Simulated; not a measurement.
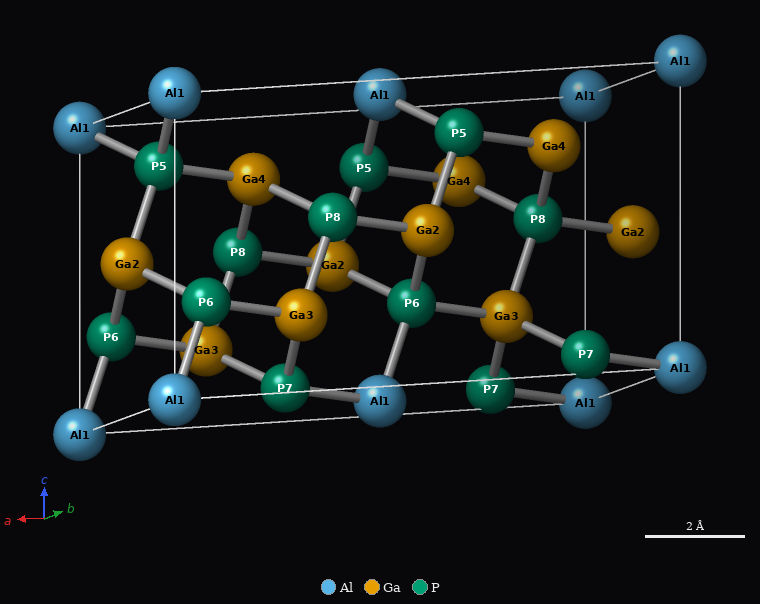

Figure 1. The starting structure (ball-and-stick view of the cell 2 times as large as that of the calculation, set on its symmetry axes, seen at an oblique angle; atoms are numbered from 1 in the order of the input). An atom can appear more than once, as a periodic image.

# Geometry relaxation, with input and output: AlGa$_{3}$P$_{4}$ (part 1 of 2)

The run: geometry relaxation of AlGa$_{3}$P$_{4}$ (Cm, 8 atoms in the cell). Method and program: DFT, PBE, plane waves, PAW, no spin polarisation.

The structure was built on a prototype by a generator; it need not be a known phase. Figures and captions count atoms from 1; the log counts them from 0 in places.

**The input**
```yaml
crystal:
  lattice:
    - [6.0897791881, -1.8361375112, 0.0]
    - [6.0897791881, 1.8361375112, 0.0]
    - [-1.1072325797, 0.0, 6.2634533234]
  atoms:
    - { symbol: Al, position: [0.0, 0.0, 0.0] }
    - { symbol: Ga, position: [0.5, 0.5, 0.5] }
    - { symbol: Ga, position: [0.25, 0.25, 0.75] }
    - { symbol: Ga, position: [0.75, 0.75, 0.25] }
    - { symbol: P, position: [0.5625, 0.5625, 0.1875] }
    - { symbol: P, position: [0.0625, 0.0625, 0.6875] }
    - { symbol: P, position: [0.8125, 0.8125, 0.9375] }
    - { symbol: P, position: [0.3125, 0.3125, 0.4375] }
kpoints:
  mp_grid: { grid: [6, 6, 4] }
hamiltonian:
  xc: pbe
scf:
  occupations: { method: fermi_dirac, width: 0.02 }
relax:
  f_tol: 0.005
  cell: {}
```

Hardware: 4 threads of Arm Neoverse V2, 24 GiB of memory available, shared host.

Command:
```bash
dft run input.yaml --threads 4 --pin off --max-ram 6451MiB --backend cpu --events-out ev --progress --plain --runs-dir out
```

**The program's output**
```
Engine: dft, aarch64-unknown-linux-gnu
Pseudopotentials: kind: paw
Pseudopotential: Al, paw, valence charge 3, recommended cutoff 420 eV (normal), Al.paw
Pseudopotential: Ga, paw, valence charge 13, recommended cutoff 420 eV (normal), Ga.paw
Pseudopotential: P, paw, valence charge 5, recommended cutoff 420 eV (normal), P.paw
Functional definition: PBE
  parameter kappa = 0.804
  parameter beta = 0.06672455060314922
  exchange = pbe_x(kappa = kappa, mu = beta*pi^2/3)
  correlation = pbe_c(beta = beta)
Crystal: 8 atoms, lattice volume = 140.072 Å³
Basis set: ecut = 420 eV, 2775 PW (Γ), exchange–correlation on 90×90×90 points (8 copies of the dense FFT grid, shifted against one another)
Bands: 39, of which v1, the nominal top of the filled ones, is band 31 counted from 1 (30 counted from 0)
Symmetry: 2 space group operations
Space group: Cm (ITA 8), of the structure as read, at distance tolerance 5.2e-5 Å
k-points: 47 of 144 (time reversal used)
Non-local potential: Al, projectors of the file, l = 0: 2, l = 1: 2, l = 2: 1
Non-local potential: Ga, projectors of the file, l = 0: 2, l = 1: 2, l = 2: 3, l = 3: 1
Non-local potential: P, projectors of the file, l = 0: 2, l = 1: 2, l = 2: 2
PAW form: soft (Blöchl's): semilocal exchange-correlation on the pseudo side does not see the compensation charge
PAW one-centre angular grid: Al, 110 points (default); XC on 64 Gauss nodes
PAW one-centre angular grid: Ga, 590 points (default); XC on 64 Gauss nodes
PAW one-centre angular grid: P, 110 points (default); XC on 64 Gauss nodes
Initial density: superposition of atomic densities (neutral atoms: chi_scale 0, normalization atom), corrected by the library's trained network
Initial wavefunctions: pseudopotential atomic-orbital guess
Functional: x = pbe(κ = 0.804, μ = 0.2195149727645171), c = pbe(β = 0.06672455060314922)
SCF iter   1: F=—  HF=-14911.642013 eV  |F-HF|=—  |Δ(HF+E_count)|=         —  Δρ=1.54e-3  dr2=5.39e-3  ethr=1.77e-3  ⟨swp⟩=8.9  Hψ=8896  notcnv=0  defer=2
preconditioner: auto → Resta (q_TF=auto, 2.382 Å⁻¹)  ε∞=4.2  [insulator: Δε(μ)=1.271 eV  Ē_g=13.746 eV  σ=0.020 eV  W_gap=1.00  n_scr=32 (ndim 8)  ℏωp=24.7 eV  f_vac=0.000  D(μ)=0.00/eV (n_scr^D=0)  ε∞_Penn≈4.2]
SCF iter   2: F=—  HF=-14911.642452 eV  |F-HF|=—  |Δ(HF+E_count)|=   4.39e-4  Δρ=8.81e-4  dr2=1.39e-3  ethr=8.69e-6  ⟨swp⟩=2.9  Hψ=4048  notcnv=0  defer=141
SCF iter   3: F=—  HF=-14911.642353 eV  |F-HF|=—  |Δ(HF+E_count)|=   9.95e-5  Δρ=2.85e-4  dr2=1.56e-4  ethr=2.25e-6  ⟨swp⟩=2.0  Hψ=3192  notcnv=0  defer=141
SCF iter   4: F=—  HF=-14911.642293 eV  |F-HF|=—  |Δ(HF+E_count)|=   5.97e-5  Δρ=1.15e-4  dr2=3.07e-5  ethr=2.52e-7  ⟨swp⟩=2.0  Hψ=3146  notcnv=0  defer=141
SCF iter   5: F=—  HF=-14911.642333 eV  |F-HF|=—  |Δ(HF+E_count)|=   4.04e-5  Δρ=5.70e-5  dr2=5.37e-6  ethr=4.96e-8  ⟨swp⟩=2.0  Hψ=3146  notcnv=0  defer=141
SCF iter   6: F=—  HF=-14911.642336 eV  |F-HF|=—  |Δ(HF+E_count)|=   2.59e-6  Δρ=1.47e-5  dr2=3.64e-7  ethr=8.66e-9  ⟨swp⟩=2.0  Hψ=3159  notcnv=0  defer=141
SCF iter   7: F=-14911.642336 eV  HF=-14911.642336 eV  |F-HF|=1.07e-8  |Δ(HF+E_count)|=   3.99e-7  Δρ=3.81e-6  dr2=2.78e-8  ethr=1.61e-10  ⟨swp⟩=5.0  Hψ=6789  notcnv=0
SCF 1 converged in 7 iterations: F = -14911.642336 eV  dr2 = 2.78e-8
  greatest PAW one-centre occupation: 0.994 electrons in one spin orbital (limit 2), on the Ga atom at site 1 (counted from 0), in its partial waves of l = 2
relax step   1: F+E_penalty+E_count = -14911.64233625 eV  Δ(F+E_penalty+E_count) = +0.000e0 eV  max|allowed force component| = 3.089e-2 eV/Å  Δτ_max = 0.0000 Å  P = +20.219 GPa  Ω = 140.072 Å³  (7 SCF iters, dr2 threshold 1.00e-7 eV, accepted)
Crystal: 8 atoms, lattice volume = 157.428 Å³
Basis set: ecut = 420 eV, 3063 PW (Γ), exchange–correlation on 90×90×90 points (8 copies of the dense FFT grid, shifted against one another)
Initial density: handed on by an earlier stage of this run
Initial wavefunctions: those handed on with the density
iter 1 solved again at ethr=1.97e-4 eV; its pass at ethr=3.10e-3 eV (dr2=1.22e-1 eV) is discarded
SCF iter   1: F=—  HF=-14912.964454 eV  |F-HF|=—  |Δ(HF+E_count)|=         —  Δρ=7.08e-3  dr2=1.23e-1  ethr=1.97e-4  ⟨swp⟩=2.2  Hψ=11847  notcnv=0
preconditioner: auto → Resta (q_TF=auto, 2.336 Å⁻¹)  ε∞=4.0  [insulator: Δε(μ)=1.516 eV  Ē_g=13.370 eV  σ=0.020 eV  W_gap=1.00  n_scr=38 (ndim 8)  ℏωp=23.3 eV  f_vac=0.011  D(μ)=0.00/eV (n_scr^D=0)  ε∞_Penn≈4.0]
SCF iter   2: F=—  HF=-14912.939600 eV  |F-HF|=—  |Δ(HF+E_count)|=   2.49e-2  Δρ=3.69e-3  dr2=3.15e-2  ethr=1.97e-4  ⟨swp⟩=3.3  Hψ=2858  notcnv=0
SCF iter   3: F=—  HF=-14912.939245 eV  |F-HF|=—  |Δ(HF+E_count)|=   3.55e-4  Δρ=1.37e-3  dr2=2.80e-3  ethr=5.07e-5  ⟨swp⟩=3.2  Hψ=3830  notcnv=0
SCF iter   4: F=—  HF=-14912.939169 eV  |F-HF|=—  |Δ(HF+E_count)|=   7.56e-5  Δρ=5.91e-4  dr2=7.26e-4  ethr=4.51e-6  ⟨swp⟩=2.2  Hψ=3686  notcnv=0  defer=4
SCF iter   5: F=—  HF=-14912.939573 eV  |F-HF|=—  |Δ(HF+E_count)|=   4.04e-4  Δρ=1.97e-4  dr2=6.97e-5  ethr=1.17e-6  ⟨swp⟩=2.0  Hψ=3278  notcnv=0  defer=4
SCF iter   6: F=—  HF=-14912.939687 eV  |F-HF|=—  |Δ(HF+E_count)|=   1.14e-4  Δρ=3.83e-5  dr2=2.15e-6  ethr=1.12e-7  ⟨swp⟩=3.0  Hψ=3317  notcnv=0  defer=4
SCF iter   7: F=-14912.939691 eV  HF=-14912.939691 eV  |F-HF|=1.50e-7  |Δ(HF+E_count)|=   4.28e-6  Δρ=1.08e-5  dr2=1.79e-7  ethr=1.29e-9  ⟨swp⟩=5.6  Hψ=7193  notcnv=0
SCF 2 converged in 7 iterations: F = -14912.939691 eV  dr2 = 1.79e-7
relax step   2: F+E_penalty+E_count = -14912.93969136 eV  Δ(F+E_penalty+E_count) = -1.297e0 eV  max|allowed force component| = 3.379e-2 eV/Å  Δτ_max = 0.0014 Å  P = +5.217 GPa  Ω = 157.428 Å³  energy of the carried Pulay correction = -5.300e-3 eV  (7 SCF iters, dr2 threshold 8.00e-7 eV, accepted)
Crystal: 8 atoms, lattice volume = 164.514 Å³
Basis set: ecut = 420 eV, 3223 PW (Γ), exchange–correlation on 90×90×90 points (8 copies of the dense FFT grid, shifted against one another)
iter 1 solved again at ethr=2.29e-5 eV; its pass at ethr=3.10e-3 eV (dr2=1.42e-2 eV) is discarded
SCF iter   1: F=—  HF=-14913.077515 eV  |F-HF|=—  |Δ(HF+E_count)|=         —  Δρ=2.35e-3  dr2=1.44e-2  ethr=2.29e-5  ⟨swp⟩=3.1  Hψ=11584  notcnv=0
preconditioner: auto → Resta (q_TF=auto, 2.319 Å⁻¹)  ε∞=4.0  [insulator: Δε(μ)=1.627 eV  Ē_g=13.170 eV  σ=0.020 eV  W_gap=1.00  n_scr=38 (ndim 8)  ℏωp=22.8 eV  f_vac=0.004  D(μ)=0.00/eV (n_scr^D=0)  ε∞_Penn≈4.0]
SCF iter   2: F=—  HF=-14913.074625 eV  |F-HF|=—  |Δ(HF+E_count)|=   2.89e-3  Δρ=1.27e-3  dr2=3.93e-3  ethr=2.29e-5  ⟨swp⟩=3.1  Hψ=2881  notcnv=0
SCF iter   3: F=—  HF=-14913.074481 eV  |F-HF|=—  |Δ(HF+E_count)|=   1.44e-4  Δρ=3.70e-4  dr2=2.49e-4  ethr=6.33e-6  ⟨swp⟩=2.7  Hψ=3131  notcnv=0
SCF iter   4: F=—  HF=-14913.074567 eV  |F-HF|=—  |Δ(HF+E_count)|=   8.56e-5  Δρ=2.22e-4  dr2=7.82e-5  ethr=4.02e-7  ⟨swp⟩=2.0  Hψ=3290  notcnv=0
SCF iter   5: F=—  HF=-14913.074561 eV  |F-HF|=—  |Δ(HF+E_count)|=   5.74e-6  Δρ=6.78e-5  dr2=7.21e-6  ethr=1.26e-7  ⟨swp⟩=2.0  Hψ=3283  notcnv=0
SCF iter   6: F=-14913.074575 eV  HF=-14913.074575 eV  |F-HF|=2.66e-7  |Δ(HF+E_count)|=   1.37e-5  Δρ=1.58e-5  dr2=2.83e-7  ethr=1.29e-9  ⟨swp⟩=4.0  Hψ=8655  notcnv=0
SCF 3 converged in 6 iterations: F = -14913.074575 eV  dr2 = 2.83e-7
relax step   3: F+E_penalty+E_count = -14913.07457485 eV  Δ(F+E_penalty+E_count) = -1.349e-1 eV  max|allowed force component| = 1.125e-2 eV/Å  Δτ_max = 0.0030 Å  P = +1.114 GPa  Ω = 164.514 Å³  energy of the carried Pulay correction = -7.292e-3 eV  (6 SCF iters, dr2 threshold 8.00e-7 eV, accepted)
Crystal: 8 atoms, lattice volume = 166.551 Å³
Basis set: ecut = 420 eV, 3281 PW (Γ), exchange–correlation on 90×90×90 points (8 copies of the dense FFT grid, shifted against one another)
iter 1 solved again at ethr=2.10e-6 eV; its pass at ethr=3.10e-3 eV (dr2=1.30e-3 eV) is discarded
SCF iter   1: F=—  HF=-14913.081869 eV  |F-HF|=—  |Δ(HF+E_count)|=         —  Δρ=6.25e-4  dr2=1.03e-3  ethr=2.10e-6  ⟨swp⟩=3.0  Hψ=9732  notcnv=0
preconditioner: auto → Resta (q_TF=auto, 2.314 Å⁻¹)  ε∞=4.0  [insulator: Δε(μ)=1.654 eV  Ē_g=13.119 eV  σ=0.020 eV  W_gap=1.00  n_scr=38 (ndim 8)  ℏωp=22.7 eV  f_vac=0.002  D(μ)=0.00/eV (n_scr^D=0)  ε∞_Penn≈4.0]
SCF iter   2: F=—  HF=-14913.081676 eV  |F-HF|=—  |Δ(HF+E_count)|=   1.93e-4  Δρ=3.45e-4  dr2=2.89e-4  ethr=1.67e-6  ⟨swp⟩=2.1  Hψ=2560  notcnv=0
SCF iter   3: F=—  HF=-14913.081652 eV  |F-HF|=—  |Δ(HF+E_count)|=   2.43e-5  Δρ=8.53e-5  dr2=1.67e-5  ethr=4.67e-7  ⟨swp⟩=2.6  Hψ=2598  notcnv=0
SCF iter   4: F=—  HF=-14913.081665 eV  |F-HF|=—  |Δ(HF+E_count)|=   1.32e-5  Δρ=6.31e-5  dr2=5.15e-6  ethr=2.69e-8  ⟨swp⟩=2.0  Hψ=3290  notcnv=0
SCF iter   5: F=-14913.081663 eV  HF=-14913.081662 eV  |F-HF|=9.15e-7  |Δ(HF+E_count)|=   3.38e-6  Δρ=1.89e-5  dr2=5.17e-7  ethr=1.29e-9  ⟨swp⟩=3.3  Hψ=8257  notcnv=0
SCF 4 converged in 5 iterations: F = -14913.081663 eV  dr2 = 5.17e-7
relax step   4: F+E_penalty+E_count = -14913.08166282 eV  Δ(F+E_penalty+E_count) = -7.088e-3 eV  max|allowed force component| = 3.665e-3 eV/Å  Δτ_max = 0.0013 Å  P = +0.093 GPa  Ω = 166.551 Å³  energy of the carried Pulay correction = -7.847e-3 eV  (5 SCF iters, dr2 threshold 8.00e-7 eV, accepted)
Crystal: 8 atoms, lattice volume = 166.745 Å³
iter 1 solved again at ethr=2.17e-8 eV; its pass at ethr=3.10e-3 eV (dr2=1.35e-5 eV) is discarded
SCF iter   1: F=—  HF=-14913.081677 eV  |F-HF|=—  |Δ(HF+E_count)|=         —  Δρ=6.72e-5  dr2=1.21e-5  ethr=2.17e-8  ⟨swp⟩=3.9  Hψ=10728  notcnv=0
preconditioner: auto → Resta (q_TF=auto, 2.314 Å⁻¹)  ε∞=4.0  [insulator: Δε(μ)=1.658 eV  Ē_g=13.113 eV  σ=0.020 eV  W_gap=1.00  n_scr=38 (ndim 8)  ℏωp=22.6 eV  f_vac=0.002  D(μ)=0.00/eV (n_scr^D=0)  ε∞_Penn≈4.0]
SCF iter   2: F=—  HF=-14913.081667 eV  |F-HF|=—  |Δ(HF+E_count)|=   9.82e-6  Δρ=3.87e-5  dr2=3.92e-6  ethr=1.96e-8  ⟨swp⟩=2.5  Hψ=2560  notcnv=0
SCF iter   3: F=—  HF=-14913.081669 eV  |F-HF|=—  |Δ(HF+E_count)|=   1.11e-6  Δρ=8.93e-6  dr2=2.27e-7  ethr=6.33e-9  ⟨swp⟩=2.0  Hψ=2570  notcnv=0
SCF iter   4: F=-14913.081669 eV  HF=-14913.081669 eV  |F-HF|=9.56e-9  |Δ(HF+E_count)|=   2.70e-7  Δρ=2.41e-6  dr2=1.01e-8  ethr=4.20e-11  ⟨swp⟩=3.8  Hψ=8939  notcnv=0
SCF 5 converged in 4 iterations: F = -14913.081669 eV  dr2 = 1.01e-8
relax step   5: F+E_penalty+E_count = -14913.08166886 eV  Δ(F+E_penalty+E_count) = -6.040e-6 eV  max|allowed force component| = 1.993e-3 eV/Å  Δτ_max = 0.0005 Å  P = +0.000 GPa  Ω = 166.745 Å³  energy of the carried Pulay correction = -7.900e-3 eV  (4 SCF iters, dr2 threshold 2.60e-8 eV, accepted)
Basis set: ecut = 420 eV, 3281 PW (Γ), exchange–correlation on 96×96×96 points (8 copies of the dense FFT grid, shifted against one another)
Initial wavefunctions: pseudopotential atomic-orbital guess (no wavefunctions were taken with the density)
iter 1 solved again at ethr=1.02e-6 eV; its pass at ethr=3.10e-3 eV (dr2=6.33e-4 eV) is discarded
SCF iter   1: F=—  HF=-14913.066146 eV  |F-HF|=—  |Δ(HF+E_count)|=         —  Δρ=1.17e-3  dr2=7.43e-5  ethr=1.02e-6  ⟨swp⟩=3.3  Hψ=13310  notcnv=0
preconditioner: auto → Resta (q_TF=auto, 2.314 Å⁻¹)  ε∞=4.0  [insulator: Δε(μ)=1.665 eV  Ē_g=13.116 eV  σ=0.020 eV  W_gap=1.00  n_scr=38 (ndim 8)  ℏωp=22.6 eV  f_vac=0.002  D(μ)=0.00/eV (n_scr^D=0)  ε∞_Penn≈4.0]
SCF iter   2: F=—  HF=-14913.089829 eV  |F-HF|=—  |Δ(HF+E_count)|=   2.37e-2  Δρ=5.90e-4  dr2=1.55e-5  ethr=1.20e-7  ⟨swp⟩=2.0  Hψ=2881  notcnv=0
SCF iter   3: F=—  HF=-14913.097736 eV  |F-HF|=—  |Δ(HF+E_count)|=   7.91e-3  Δρ=8.30e-5  dr2=6.97e-7  ethr=2.50e-8  ⟨swp⟩=2.0  Hψ=2580  notcnv=0
SCF iter   4: F=—  HF=-14913.097832 eV  |F-HF|=—  |Δ(HF+E_count)|=   9.59e-5  Δρ=5.68e-6  dr2=6.57e-8  ethr=1.12e-9  ⟨swp⟩=2.0  Hψ=2565  notcnv=0
SCF iter   5: F=—  HF=-14913.097832 eV  |F-HF|=—  |Δ(HF+E_count)|=   2.34e-7  Δρ=2.18e-6  dr2=1.44e-8  ethr=1.06e-10  ⟨swp⟩=2.9  Hψ=3773  notcnv=0
SCF iter   6: F=—  HF=-14913.097832 eV  |F-HF|=—  |Δ(HF+E_count)|=   8.62e-9  Δρ=1.25e-6  dr2=4.48e-9  ethr=2.32e-11  ⟨swp⟩=2.0  Hψ=3148  notcnv=0
SCF iter   7: F=—  HF=-14913.097832 eV  |F-HF|=—  |Δ(HF+E_count)|=   3.64e-9  Δρ=3.25e-7  dr2=1.53e-10  ethr=7.23e-12  ⟨swp⟩=2.0  Hψ=3290  notcnv=0
SCF iter   8: F=-14913.097832 eV  HF=-14913.097832 eV  |F-HF|=2.55e-11  |Δ(HF+E_count)|=  2.40e-10  Δρ=8.07e-8  dr2=1.34e-11  ethr=1.00e-12  ⟨swp⟩=5.0  Hψ=6669  notcnv=0
SCF 6 converged in 8 iterations: F = -14913.097832 eV  dr2 = 1.34e-11
relax step   6: F+E_penalty+E_count = -14913.09783225 eV  Δ(F+E_penalty+E_count) = -1.616e-2 eV  max|allowed force component| = 1.994e-3 eV/Å  Δτ_max = 0.0000 Å  P = +0.133 GPa  Ω = 166.745 Å³  stress off target by 1.53e-1 GPa  SCF on the basis re-selected at this cell (its energy is not comparable with the rows above)  (8 SCF iters)
basis re-selected at this cell: Δ(F+E_penalty+E_count) = -1.616e-2 eV, ΔP = +0.133 GPa vs the last step (what re-selecting the basis moved, of the pressure what is left beyond the Pulay correction that the steps carried, after the strain that the cell walked since its last selection, with what the two solves' SCF thresholds leave and, on support functions, any second-order correction that the steps lacked; it is no measure of the basis error at this ecutwfc). The dense FFT grid was sized anew with the basis: this SCF ran on 48×48×48 points, the steps before it on 45×45×45, so part of this shift can come from that change (see relax.cell in the input reference). This SCF's stress stands 1.53e-1 GPa from its target on what of the cell is left free (relax.cell.stress_tol is 5.00e-2 GPa) and its largest allowed force component is 1.99e-3 eV/Å (relax.f_tol is 5.00e-3 eV/Å): not within both, so this SCF does not close the relaxation
Crystal: 8 atoms, lattice volume = 167.033 Å³
Basis set: ecut = 420 eV, 3289 PW (Γ), exchange–correlation on 96×96×96 points (8 copies of the dense FFT grid, shifted against one another)
iter 1 solved again at ethr=3.43e-8 eV; its pass at ethr=3.10e-3 eV (dr2=2.12e-5 eV) is discarded
```

Cost: the PBE relaxation behind this (8 atoms in its input) took 44 s (wall time) on 4 threads of Arm Neoverse V2. The machine was shared with other jobs. The program was a development build.
